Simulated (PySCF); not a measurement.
The calculation's input:

```
{"job": {"kind": "nmr", "xc": "PBE0", "basis": "pcSseg-1"}, "charge": 0, "multiplicity": 1}
C     -1.832026     1.089405    -0.490717
N     -0.933241     0.064675    -0.022771
C     -1.342285    -1.269434    -0.391576
Si     0.678522     0.436628     0.376765
O      0.661154     1.965476     0.926223
C      2.246650    -0.226583    -0.467511
C      2.403213    -0.954491     0.634701
O      1.350453    -0.682843     1.483321
H     -1.470942     2.054090    -0.152627
H     -1.899175     1.096180    -1.583949
H     -2.830931     0.914572    -0.084160
H     -1.362643    -1.400125    -1.479562
H     -0.653477    -1.991267     0.037392
H     -2.345424    -1.461429    -0.002617
H      1.319891     2.223632     1.566171
H      2.866101    -0.186074    -1.340742
H      3.137161    -1.660383     0.981750
```

Run with:

```sh
OMP_NUM_THREADS=1 python probes_run.py task.json out
```

Geometry: GFN2-xTB.

Theory: PBE0/pcSseg-1, SCF density, gas phase, non-relativistic (PySCF 2.14.0).

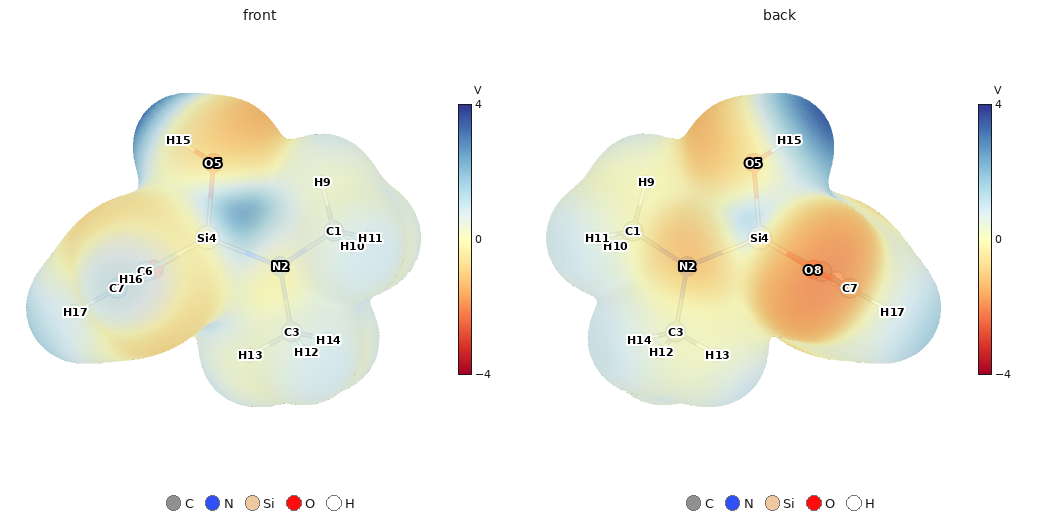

C4H9NO2Si. The electrostatic potential painted on the density surface at 0.004 e/bohr³, seen from the front and from behind; the colour scale runs from red (negative) to blue (positive).

### Which sites attract a positive test charge, and which a negative one?

A positive charge is drawn to the negative regions and a negative charge to the positive ones. The most negative region (about −1.9 V, or −44 kcal/mol for a unit charge) lies over O8, the most positive (about +3.3 V, or +76 kcal/mol for a unit charge) over H15. O8 is a likely acceptor of a hydrogen bond.

### How polar is the molecule by this calculation?

Its dipole moment is 0.81 D.

The PBE0/pcSseg-1 NMR shielding run behind this (17 atoms in its input) took 67 s of wall time on one thread of Arm Neoverse N1, with a peak memory of 0.84 GiB. The host was shared with other jobs, which can slow a run.
